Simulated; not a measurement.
## Geometry relaxation of AlF₃ (charge −1)

The run: geometry relaxation of AlF₃, charge −1, multiplicity 2. Method and program: B3LYP/def2-SVP, UKS.

Figures and captions count atoms from 1; the log counts them from 0 in places.

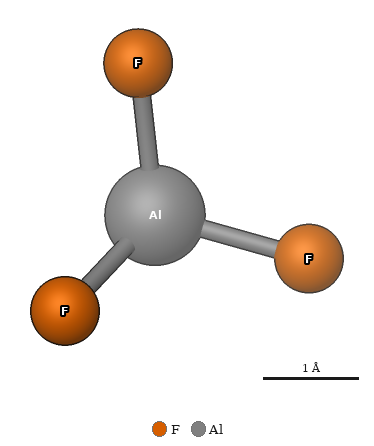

Fig. 1: The structure as given in the input (ball-and-stick view, seen at a tilt). Sticks mark near contacts. Bond lengths as drawn: Al–F 1.69 Å.

Input file
```yaml
crystal:
  periodic: [false, false, false]
  atoms:
    - {symbol: F, position_ang: [-0.101500, -0.294000, 1.660000]}
    - {symbol: Al, position_ang: [-0.000000, 0.000000, 0.000000]}
    - {symbol: F, position_ang: [0.034500, -1.469900, -0.831000]}
    - {symbol: F, position_ang: [1.409900, 0.868100, -0.332800]}
basis:
  gaussian:
    orbitals: def2-SVP
total_charge: -1
magnetization:
  spin_polarized: true
  initial_magnetization: 1
hamiltonian:
  xc: {name: B3LYP}
relax: {}
```

Command:
```bash
dft run input.yaml --threads 1 --pin off --max-ram 3480MiB --events-out events.jsonl --progress --plain --runs-dir runs
```

What the program printed
```
The last accepted step is kept in runs//last_step.txt (removed where the run ends without a failure and the disk answers)
Functional definition: B3LYP
  name "B3LYP"
  parameter a0 = 0.2
  parameter ax = 0.72
  parameter ac = 0.81
  exchange = (1 - a0 - ax)*slater_x + ax*b88_x + a0*exact_x
  correlation = (1 - ac)*vwn_rpa_c + ac*lyp_c
574 factors; integrals over basis functions are off by at most 3.9e-4 eV
mean field evaluation 1: about -14745.5020 eV, gradient 7.4e0 eV
mean field evaluation 2: about -14745.4890 eV, gradient 9.6e0 eV
mean field evaluation 4: about -14745.7796 eV, gradient 1.9e-1 eV
mean field evaluation 8: about -14745.7924 eV, gradient 5.7e-3 eV
mean field -14745.79238689 eV, -541.8978751610 hartree, gradient 2.7e-5 eV, S^2 0.750482; 0 other end points of the search recorded, 0 dependent functions left out
the calculation of the forces begins
reference -14745.79260973 eV, -541.8978833504 hartree; 21, 20 occupied and 39, 40 virtual orbitals, 574 factors
relax step   1: F+E_penalty+E_count = -14745.79238689 eV  Δ(F+E_penalty+E_count) = +0.000e0 eV  max|allowed force component| = 6.590e-1 eV/Å  Δτ_max = 0.0000 Å  (23 SCF iters, accepted)
these checks for a lower state are left out or cut short: starts, cluster_reference, orbital_swaps, neighbouring_geometries, increment
574 factors; integrals over basis functions are off by at most 3.9e-4 eV
mean field evaluation 16: about -14745.7978 eV, gradient 4.5e-3 eV
mean field -14745.80990061 eV, -541.8985187786 hartree, gradient 1.0e-5 eV, S^2 0.750496; 0 other end points of the search recorded, 0 dependent functions left out
the calculation of the forces begins
reference -14745.81012278 eV, -541.8985269432 hartree; 21, 20 occupied and 39, 40 virtual orbitals, 574 factors
relax step   2: F+E_penalty+E_count = -14745.80990061 eV  Δ(F+E_penalty+E_count) = -1.751e-2 eV  max|allowed force component| = 3.696e-1 eV/Å  Δτ_max = 0.0191 Å  (27 SCF iters, accepted)
these checks for a lower state are left out or cut short: starts, cluster_reference, orbital_swaps, neighbouring_geometries, increment
574 factors; integrals over basis functions are off by at most 4.0e-4 eV
mean field -14745.81844307 eV, -541.8988327080 hartree, gradient 1.0e-5 eV, S^2 0.750517; 0 other end points of the search recorded, 0 dependent functions left out
the calculation of the forces begins
reference -14745.81866531 eV, -541.8988408754 hartree; 21, 20 occupied and 39, 40 virtual orbitals, 574 factors
relax step   3: F+E_penalty+E_count = -14745.81844307 eV  Δ(F+E_penalty+E_count) = -8.542e-3 eV  max|allowed force component| = 1.306e-2 eV/Å  Δτ_max = 0.0126 Å  (27 SCF iters, accepted)
these checks for a lower state are left out or cut short: starts, cluster_reference, orbital_swaps, neighbouring_geometries, increment
574 factors; integrals over basis functions are off by at most 4.0e-4 eV
mean field evaluation 32: about -14745.8185 eV, gradient 3.8e-5 eV
mean field -14745.81845769 eV, -541.8988332453 hartree, gradient 3.8e-5 eV, S^2 0.750517; 0 other end points of the search recorded, 0 dependent functions left out
the calculation of the forces begins
reference -14745.81867988 eV, -541.8988414106 hartree; 21, 20 occupied and 39, 40 virtual orbitals, 574 factors
relax step   4: F+E_penalty+E_count = -14745.81845769 eV  Δ(F+E_penalty+E_count) = -1.462e-5 eV  max|allowed force component| = 9.829e-5 eV/Å  Δτ_max = 0.0013 Å  (18 SCF iters, accepted)
```

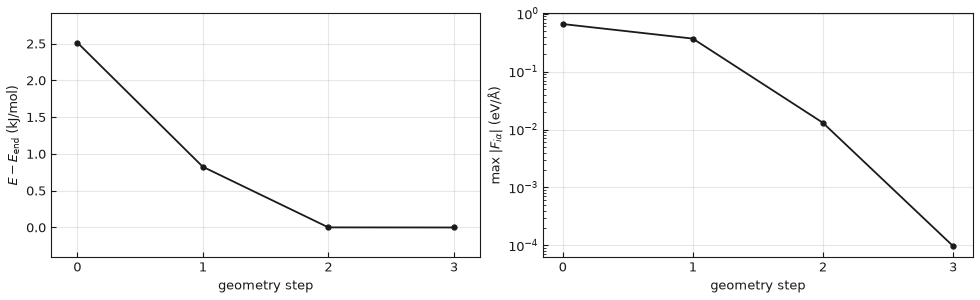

Fig. 2: Progress of the relaxation, step by step (the first geometry is step 0 here and step 1 in the log).

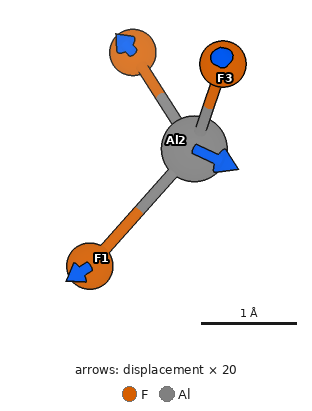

Fig. 3: The starting structure with the displacements as blue arrows, magnified 20 times (ball-and-stick view, seen at a tilt). The two geometries are laid on each other by the best rigid fit. After 3 geometry steps the energy has fallen by 2.52 kJ/mol. Largest force component: 0.66 eV/Å at the start, under 0.0001 eV/Å at the end. The atom that moves furthest after the best rigid fit is Al2 (0.028 Å). Largest moves by element: Al 0.028 Å, F 0.016 Å. Distances before and after: Al2–F3 1.689 → 1.714 Å. (Atoms are counted from 1 in the order of the input.)

```
574 factors; integrals over basis functions are off by at most 4.0e-4 eV
mean field -14745.81845769 eV, -541.8988332453 hartree, gradient 3.8e-5 eV, S^2 0.750517; 1 other end points of the search recorded, 0 dependent functions left out
the calculation of the forces begins
reference -14745.81867988 eV, -541.8988414106 hartree; 21, 20 occupied and 39, 40 virtual orbitals, 574 factors
Total energy: -14745.81867988 eV, -541.8988414106 hartree
Atom 0 at    -0.098611    -0.298904     1.674969 Å, force     0.000066    -0.000011    -0.000098 eV/Å
Atom 1 at    -0.022188     0.014785    -0.008192 Å, force    -0.000085     0.000042    -0.000022 eV/Å
Atom 2 at     0.038503    -1.484425    -0.836418 Å, force     0.000056     0.000068     0.000075 eV/Å
Atom 3 at     1.425197     0.872745    -0.334159 Å, force    -0.000037    -0.000098     0.000045 eV/Å
Dipole moment:     0.068148    -0.045454     0.025177 e Å
```

Trajectory as extended XYZ (Å, eV, eV/Å), 4 frames, from step=1 to step=4
```
4
Properties=species:S:1:pos:R:3:forces:R:3 step=1 energy=-14745.79239
F    -0.1015   -0.2940    1.6600    0.0265  -0.1447   0.6059
Al    0.0000    0.0000    0.0000   -0.6590   0.4381  -0.2429
F     0.0345   -1.4699   -0.8310    0.0742  -0.5575  -0.2688
F     1.4099    0.8681   -0.3328    0.5583   0.2641  -0.0942
4
Properties=species:S:1:pos:R:3:forces:R:3 step=2 energy=-14745.80990
F    -0.0968   -0.2974    1.6630   -0.0108  -0.0724   0.3696
Al   -0.0152    0.0102   -0.0056   -0.3309   0.2198  -0.1219
F     0.0393   -1.4742   -0.8299    0.0192  -0.3312  -0.1786
F     1.4157    0.8656   -0.3313    0.3225   0.1837  -0.0691
4
Properties=species:S:1:pos:R:3:forces:R:3 step=3 energy=-14745.81844
F    -0.0991   -0.2987    1.6753    0.0046  -0.0029   0.0009
Al   -0.0212    0.0141   -0.0078   -0.0131   0.0086  -0.0048
F     0.0380   -1.4846   -0.8369    0.0045  -0.0023   0.0021
F     1.4252    0.8733   -0.3344    0.0040  -0.0034   0.0018
4
Properties=species:S:1:pos:R:3:forces:R:3 step=4 energy=-14745.81846
F    -0.0986   -0.2989    1.6750    0.0001   0.0000  -0.0001
Al   -0.0222    0.0148   -0.0082   -0.0001   0.0000   0.0000
F     0.0385   -1.4844   -0.8364    0.0001   0.0001   0.0001
F     1.4252    0.8727   -0.3342    0.0000  -0.0001   0.0000
```

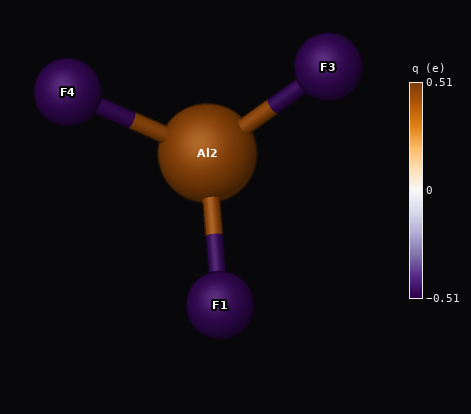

Fig. 4: Mulliken charges, as the colour of each atom (ball-and-stick view, seen on its broad side; atoms are numbered from 1 in the order of the input). By element: F −0.49 and Al +0.46 e.

Results in brief

```csv
quantity,value
outcome,converged
total energy,−541.898841 hartree
basis functions,60
largest force,0.000 eV/Å
⟨S²⟩,0.751
SCF solution under orbital rotations,stable
hardware,"1 thread of Arm Neoverse V2, 24 GiB of memory available, shared host"
wall time,9.3 s
peak memory,0.14 GiB
```
